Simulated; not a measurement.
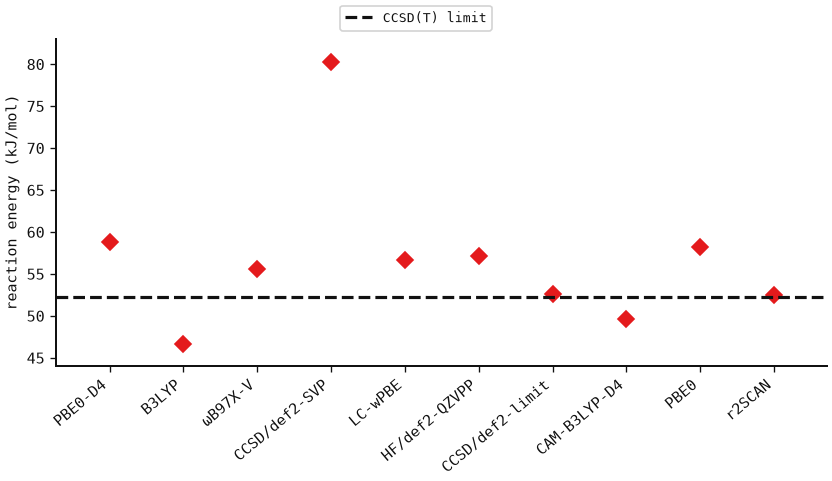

Electronic reaction energy of B₂H₃OF (BOBF) + AlSi₂H₇ ([AlH2][SiH2][SiH3]) → AlB₂SiH₇O (BOB[SiH2][AlH2]) + SiH₃F (F[SiH3]) (SMILES in brackets) at several levels (functionals in def2-TZVPP unless a basis is named), isolated molecules at PBE0-D4 triple-zeta geometries, minima by their frequencies, no zero-point or thermal terms. The line is frozen-core CCSD(T) at the basis limit (MP2 extrapolated from triple and quadruple zeta, plus CCSD(T) less MP2 in a smaller set). No dispersion term is added to B3LYP, LC-wPBE, PBE0 and r2SCAN. The distance of CCSD/def2-SVP to the limit includes basis error. The limit lies 5.4 kJ/mol from CCSD(T)/def2-TZVPP, so the line itself is uncertain by a part of that.

What do zero-point energy and temperature add?

Answer. Zero-point change −0.5 kJ/mol; at 298.15 K and 1 bar the CCSD(T) limit plus thermal terms gives an enthalpy of reaction of 52.1 and a free energy of 53.4 kJ/mol (harmonic PBE0-D4 modes, ideal gas).

Give the values.

Answer.
| level | kJ/mol | less CCSD(T) limit |
| --- | --- | --- |
| PBE0-D4 | 58.8 | 6.5 |
| B3LYP | 46.7 | −5.6 |
| ωB97X-V | 55.6 | 3.3 |
| CCSD/def2-SVP | 80.3 | 28.0 |
| LC-wPBE | 56.6 | 4.4 |
| HF/def2-QZVPP | 57.1 | 4.8 |
| CCSD/def2-limit | 52.7 | 0.4 |
| CAM-B3LYP-D4 | 49.6 | −2.7 |
| PBE0 | 58.3 | 6.0 |
| r2SCAN | 52.6 | 0.3 |
| CCSD(T) limit | 52.3 | 0.0 |

Note: one conformer of each flexible molecule.
